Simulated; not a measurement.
Consider MnBr₂.

Input file:

```
crystal:
  lattice:
    - [3.8844358526, 0.0, 0.0]
    - [-1.9422179263, 3.3640201277, 0.0]
    - [0.0, 0.0, 30.076566]
  atoms:
    - { symbol: Mn, position: [0.0, 0.0, 0.299236], spin: 4.88 }
    - { symbol: Br, position: [0.3333333333, 0.6666666667, 0.249025], spin: 0.12 }
    - { symbol: Br, position: [0.6666666667, 0.3333333333, 0.349447], spin: 0.12 }
  periodic: [true, true, false]
basis:
  ecutwfc: 420
kpoints:
  mp_grid: { grid: [12, 12, 1] }
hamiltonian:
  xc: pbe
scf:
  occupations: { method: gaussian, width: 0.02 }
output:
  forces: true
  stress: true
  eigenvalues: true
  populations: true
  write_density: true
  write_potential: true
  elf: true
  volumetric_format: npy
magnetization:
  spin_polarized: true
relax:
  adjacent_minimum: "off"
  f_tol: 0.001
  max_steps: 60
  cell: { stress_2d_tol: 0.005 }
```

Run with:

```sh
dft run input.yaml --threads 1 --pin off --max-ram 3072MiB --backend cpu --events-out ev --progress --plain --runs-dir out
```

The fields are those of the relaxed geometry.

A structure generated by program, which may or may not match a known phase; spin-polarised.

The calculation used DFT PBE, scalar-relativistic, plane waves, PAW.

> What will maps of the valence pseudo-density, electron localisation function and spin density show?

Mn–Br (2.70 Å): ρ is about 0.3 e/Å³ halfway, with its minimum of 0.27 e/Å³ about 1.2 Å from Mn; the ELF is about 0.45 at the midpoint.
The spin density sits on Mn: +4.4 μB in one cell of 3 atoms, with smaller moments on Br (up to +0.11 μB): a single local moment. The cell of the calculation (3 atoms) carries 5.0 μB of net spin moment.

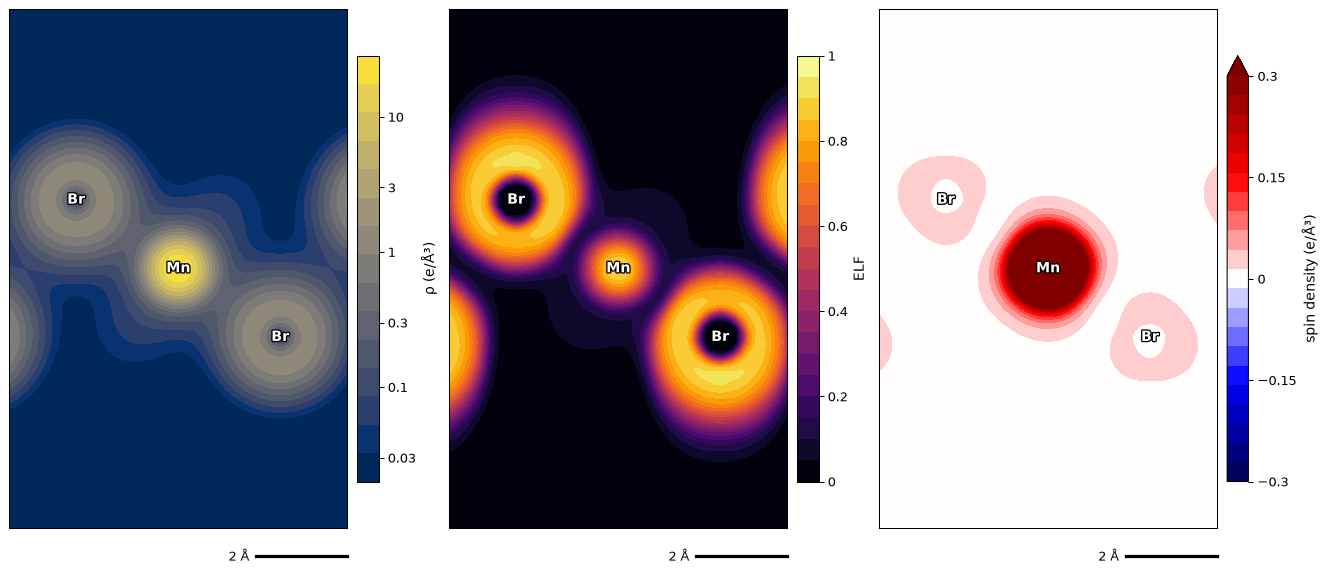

Computed valence pseudo-density, electron localisation function and spin density on the (110) plane of the calculation cell, a cut from vacuum to vacuum, in this order. 

The density is the valence pseudo-density of a PAW calculation; it isn't the true density close to the nuclei.

The PBE cell relaxation behind this (3 atoms in its input) needed 1.9 min of wall time on one thread of Intel Xeon Platinum 8223CL (Skylake/Cascade Lake), with a peak memory of 0.8 GiB. The host was shared, so the time is rough. The program was a development build.
